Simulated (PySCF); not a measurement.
C$_{8}$H$_{10}$: spin–spin coupling calculation

- system: C$_{8}$H$_{10}$, SMILES CC1=CC=CC12CC2
- method: PBE0/3-21G indirect spin-spin coupling, non-relativistic, gas phase (PySCF 2.14.0)

The geometry comes from this level: GFN2-xTB. It belongs to a series of runs on one base structure; here: PBE0/3-21G; conv 1e-08. Figures and captions count atoms from 1; the log counts them from 0 in places.

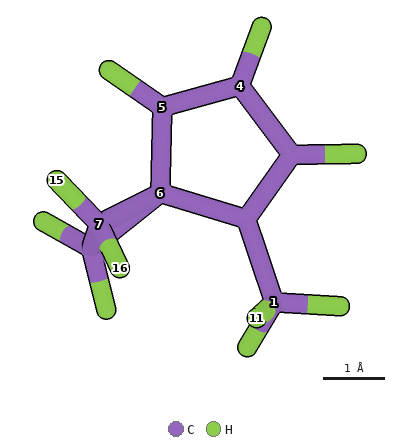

Fig. 1: The input geometry (stick view, seen at a tilt; atoms are numbered from 1 in the order of the input).

**Key numbers**

```tsv
quantity	value
outcome	converged
total energy	−308.726564 hartree
HOMO	−5.68 eV
LUMO	−0.01 eV
dipole moment	1.21 D
hardware	1 CPU thread, shared host
wall time	20 s
peak memory	0.63 GiB
```

**Remarks**

Settings chosen away from the usual ones: PBE0/3-21G; conv 1e-08.

**Input file**
```
{"job": {"kind": "j", "xc": "PBE0", "basis": "3-21G", "scf": {"conv": 1e-08}}, "charge": 0, "multiplicity": 1}
C     -1.783364     1.039375    -0.315421
C     -0.314923     0.826598    -0.211686
C      0.670067     1.728491    -0.394398
C      1.953191     1.095953    -0.197103
C      1.763084    -0.198057     0.108686
C      0.316731    -0.469058     0.123486
C     -0.242154    -1.803086    -0.334514
C     -0.291114    -1.454633     1.103744
H     -1.995017     2.074210    -0.573369
H     -2.277297     0.809533     0.629554
H     -2.216411     0.395854    -1.082330
H      0.542087     2.765546    -0.649304
H      2.896136     1.605048    -0.286971
H      2.506448    -0.945296     0.315610
H      0.471457    -2.541570    -0.666082
H     -1.156124    -1.783949    -0.907672
H      0.388012    -1.948606     1.781477
H     -1.239566    -1.190035     1.544637
```

The first line tells a small driver script what to run in PySCF; the rest is the geometry in Å.

Launched with:
```bash
OMP_NUM_THREADS=1 python <driver script> task.json out
```

**What the program printed**
```
final grid: 143384 points
cycle   1  E = -308.6960389006  dE =  1.292e+00  |g| = 3.216e-01  |ddm| = 4.405e+00
cycle   2  E = -308.7046345609  dE = -8.596e-03  |g| = 2.806e-01  |ddm| = 8.793e-01
cycle   3  E = -308.7259926119  dE = -2.136e-02  |g| = 4.533e-02  |ddm| = 4.386e-01
cycle   4  E = -308.7262449344  dE = -2.523e-04  |g| = 3.430e-02  |ddm| = 9.431e-02
cycle   5  E = -308.7265590468  dE = -3.141e-04  |g| = 4.605e-03  |ddm| = 4.711e-02
cycle   6  E = -308.7265641944  dE = -5.148e-06  |g| = 8.387e-04  |ddm| = 6.334e-03
cycle   7  E = -308.7265643631  dE = -1.687e-07  |g| = 3.259e-04  |ddm| = 1.551e-03
cycle   8  E = -308.7265643903  dE = -2.727e-08  |g| = 7.375e-05  |ddm| = 4.558e-04
cycle   9  E = -308.7265643918  dE = -1.449e-09  |g| = 3.203e-05  |ddm| = 1.593e-04
converged SCF energy = -308.7265643918

Indirect spin-spin couplings (Hz)
  i      j    bonds     total        FC       PSO       DSO        SD
  0 C    1 C    1     39.778    40.359    -0.837     0.256         -
  0 C    2 C    2     -1.574    -1.321    -0.229    -0.025         -
  0 C    3 C    3      4.308     4.374     0.009    -0.076         -
  0 C    4 C    3     -0.347    -0.236    -0.038    -0.072         -
  0 C    5 C    2      0.942     1.031    -0.112     0.023         -
  0 C    6 C    3      0.335     0.325     0.001     0.009         -
  0 C    7 C    3      0.333     0.323     0.001     0.009         -
  0 C    8 H    1    101.946   100.043     1.125     0.778         -
  0 C    9 H    1    100.188    98.192     1.184     0.812         -
  0 C   10 H    1    100.179    98.183     1.184     0.812         -
  0 C   11 H    3      2.764     2.860    -0.038    -0.058         -
  0 C   13 H    4      0.745     0.972     0.133    -0.360         -
  0 C   14 H    4     -0.167    -0.009     0.135    -0.293         -
  0 C   16 H    4     -0.168    -0.009     0.135    -0.294         -
  1 C    2 C    1     66.499    72.333    -6.113     0.279         -
  1 C    3 C    2     -3.308    -3.246    -0.086     0.024         -
  1 C    4 C    2     10.305    10.460    -0.200     0.046         -
  1 C    5 C    1     45.795    47.161    -1.722     0.357         -
  1 C    6 C    2     -1.060    -0.917    -0.164     0.022         -
  1 C    7 C    2     -1.065    -0.923    -0.164     0.022         -
  1 C    8 H    2     -4.957    -4.717    -0.239    -0.001         -
  1 C    9 H    2    -10.248   -10.285     0.005     0.032         -
  1 C   10 H    2    -10.242   -10.279     0.005     0.032         -
  1 C   11 H    2     -4.242    -2.745    -1.163    -0.335         -
  1 C   12 H    3      5.857     6.333     0.016    -0.492         -
  1 C   13 H    3      0.076     0.489     0.039    -0.452         -
  1 C   14 H    3      1.000     1.228     0.082    -0.309         -
  1 C   15 H    3      3.326     3.289    -0.136     0.172         -
  1 C   16 H    3      0.997     1.225     0.082    -0.309         -
  1 C   17 H    3      3.326     3.289    -0.135     0.172         -
  2 C    3 C    1     50.471    52.371    -2.154     0.254         -
  2 C    4 C    2     -4.012    -3.988    -0.035     0.011         -
  2 C    5 C    2      4.251     4.340    -0.145     0.056         -
  2 C    6 C    3      1.150     1.217    -0.001    -0.067         -
  2 C    7 C    3      1.149     1.216    -0.001    -0.066         -
  2 C    8 H    3      3.525     3.744    -0.322     0.103         -
  2 C    9 H    3      7.508     7.770     0.042    -0.303         -
  2 C   10 H    3      7.514     7.775     0.042    -0.304         -
  2 C   11 H    1    115.563   114.067     0.452     1.044         -
  2 C   12 H    2     -0.324     0.318    -0.339    -0.302         -
  2 C   13 H    3      7.911     8.400     0.037    -0.527         -
  2 C   15 H    4     -0.779    -0.619     0.072    -0.232         -
  2 C   17 H    4     -0.780    -0.620     0.072    -0.231         -
  3 C    4 C    1     64.520    70.431    -6.147     0.237         -
  3 C    5 C    2      3.129     3.255    -0.174     0.048         -
  3 C    6 C    3      2.590     2.678    -0.020    -0.067         -
  3 C    7 C    3      2.594     2.681    -0.020    -0.067         -
  3 C    8 H    4     -0.576    -0.395     0.070    -0.252         -
  3 C    9 H    4     -3.497    -3.266     0.057    -0.288         -
  3 C   10 H    4     -3.493    -3.262     0.057    -0.288         -
  3 C   11 H    2     -0.366     0.276    -0.341    -0.300         -
  3 C   12 H    1    115.420   114.018     0.419     0.983         -
  3 C   13 H    2     -4.526    -2.996    -1.078    -0.452         -
  3 C   14 H    4     -0.671    -0.508     0.057    -0.221         -
  3 C   15 H    4      0.173     0.410     0.063    -0.300         -
  3 C   16 H    4     -0.673    -0.509     0.057    -0.220         -
  3 C   17 H    4      0.173     0.411     0.063    -0.300         -
  4 C    5 C    1     46.870    48.197    -1.651     0.323         -
  4 C    6 C    2     -2.037    -1.852    -0.195     0.010         -
  4 C    7 C    2     -2.040    -1.856    -0.195     0.010         -
  4 C    9 H    4      3.448     3.631     0.069    -0.252         -
  4 C   10 H    4      3.444     3.627     0.069    -0.252         -
  4 C   11 H    3      5.773     6.257     0.050    -0.534         -
  4 C   12 H    2     -4.461    -2.928    -1.089    -0.445         -
  4 C   13 H    1    120.264   118.859     0.331     1.073         -
  4 C   14 H    3      3.542     3.517    -0.126     0.151         -
  4 C   15 H    3      1.051     1.304     0.093    -0.346         -
  4 C   16 H    3      3.550     3.524    -0.125     0.152         -
  4 C   17 H    3      1.051     1.304     0.093    -0.346         -
  5 C    6 C    1     11.577    11.666    -0.373     0.284         -
  5 C    7 C    1     11.550    11.638    -0.373     0.284         -
  5 C    8 H    3      5.162     5.360     0.125    -0.322         -
  5 C    9 H    3      1.066     1.063    -0.078     0.081         -
  5 C   10 H    3      1.069     1.066    -0.078     0.081         -
  5 C   11 H    3      7.489     7.837     0.083    -0.431         -
  5 C   12 H    3      7.817     8.179     0.075    -0.436         -
  5 C   13 H    2      1.836     2.187    -0.224    -0.127         -
  5 C   14 H    2     -2.645    -2.669     0.096    -0.072         -
  5 C   15 H    2     -2.764    -2.812     0.106    -0.059         -
  5 C   16 H    2     -2.640    -2.664     0.096    -0.072         -
  5 C   17 H    2     -2.761    -2.808     0.107    -0.059         -
  6 C    7 C    1     14.552    15.462    -1.128     0.218         -
  6 C   10 H    4      0.571     0.462    -0.099     0.208         -
  6 C   11 H    4     -0.540    -0.310     0.114    -0.344         -
  6 C   12 H    4     -0.989    -0.763     0.108    -0.334         -
  6 C   13 H    3      0.924     0.926     0.016    -0.019         -
  6 C   14 H    1    121.476   119.799     0.728     0.949         -
  6 C   15 H    1    120.509   118.809     0.725     0.975         -
  6 C   16 H    2     -3.030    -2.772     0.034    -0.292         -
  6 C   17 H    2     -2.988    -2.740     0.030    -0.278         -
  7 C    8 H    4     -0.151     0.009     0.125    -0.284         -
  7 C    9 H    4      0.567     0.458    -0.099     0.208         -
  7 C   11 H    4     -0.545    -0.315     0.114    -0.344         -
  7 C   12 H    4     -0.992    -0.766     0.108    -0.334         -
  7 C   13 H    3      0.926     0.928     0.016    -0.018         -
  7 C   14 H    2     -3.031    -2.773     0.034    -0.292         -
  7 C   15 H    2     -2.984    -2.736     0.030    -0.278         -
  7 C   16 H    1    121.485   119.808     0.727     0.949         -
  7 C   17 H    1    120.481   118.781     0.724     0.976         -
  8 H    9 H    2    -14.415   -13.137     1.005    -2.283         -
  8 H   10 H    2    -14.422   -13.146     1.004    -2.280         -
  8 H   11 H    4      0.239    -0.356    -0.579     1.173         -
  8 H   12 H    5     -0.537     0.078     0.386    -1.000         -
  8 H   13 H    5     -0.430     0.419     0.540    -1.388         -
  8 H   14 H    5     -0.853    -0.064     0.577    -1.366         -
  8 H   15 H    5     -0.462    -0.003     0.323    -0.782         -
  8 H   16 H    5     -0.852    -0.063     0.577    -1.366         -
  8 H   17 H    5     -0.458     0.001     0.323    -0.781         -
  9 H   10 H    2    -17.335   -16.301     1.073    -2.106         -
  9 H   11 H    4     -3.189    -2.464     0.374    -1.099         -
  9 H   12 H    5      0.153     0.948     0.457    -1.252         -
  9 H   13 H    5     -2.310    -1.608     0.483    -1.186         -
  9 H   14 H    5     -0.790    -0.084     0.556    -1.262         -
  9 H   15 H    5      0.338     0.157    -0.192     0.373         -
  9 H   16 H    5     -0.482    -0.040     0.281    -0.723         -
  9 H   17 H    5      1.500     0.107    -1.068     2.461         -
 10 H   11 H    4     -3.188    -2.463     0.374    -1.099         -
 10 H   12 H    5      0.152     0.947     0.457    -1.251         -
 10 H   13 H    5     -2.308    -1.606     0.483    -1.185         -
 10 H   14 H    5     -0.483    -0.041     0.280    -0.722         -
 10 H   15 H    5      1.497     0.102    -1.069     2.463         -
 10 H   16 H    5     -0.789    -0.083     0.556    -1.262         -
 10 H   17 H    5      0.336     0.158    -0.189     0.367         -
 11 H   12 H    3      2.231     2.689     0.217    -0.676         -
 11 H   13 H    4     -0.992     0.379     0.672    -2.042         -
 11 H   14 H    5     -0.825    -0.005     0.497    -1.317         -
 11 H   15 H    5     -0.303     0.353     0.396    -1.052         -
 11 H   16 H    5     -0.825    -0.005     0.497    -1.317         -
 11 H   17 H    5     -0.302     0.354     0.395    -1.051         -
 12 H   13 H    3      4.671     5.545     0.078    -0.953         -
 12 H   14 H    5     -0.276     0.336     0.348    -0.959         -
 12 H   15 H    5     -0.924    -0.101     0.488    -1.311         -
 12 H   16 H    5     -0.275     0.337     0.347    -0.959         -
 12 H   17 H    5     -0.924    -0.101     0.487    -1.310         -
 13 H   14 H    4      0.249    -0.305    -0.451     1.005         -
 13 H   15 H    4     -0.900    -0.006     0.634    -1.527         -
 13 H   16 H    4      0.247    -0.309    -0.452     1.008         -
 13 H   17 H    4     -0.900    -0.007     0.633    -1.527         -
 14 H   15 H    2     -8.974    -7.509     1.141    -2.606         -
 14 H   16 H    3      6.977     7.210     0.041    -0.274         -
 14 H   17 H    3      3.839     5.486     1.014    -2.661         -
 15 H   16 H    3      3.845     5.492     1.014    -2.661         -
 15 H   17 H    3      6.875     7.079    -0.012    -0.192         -
 16 H   17 H    2     -8.982    -7.517     1.140    -2.605         -
```

Hardware: one thread of Intel Xeon Platinum 8259CL. The machine was shared with other jobs.
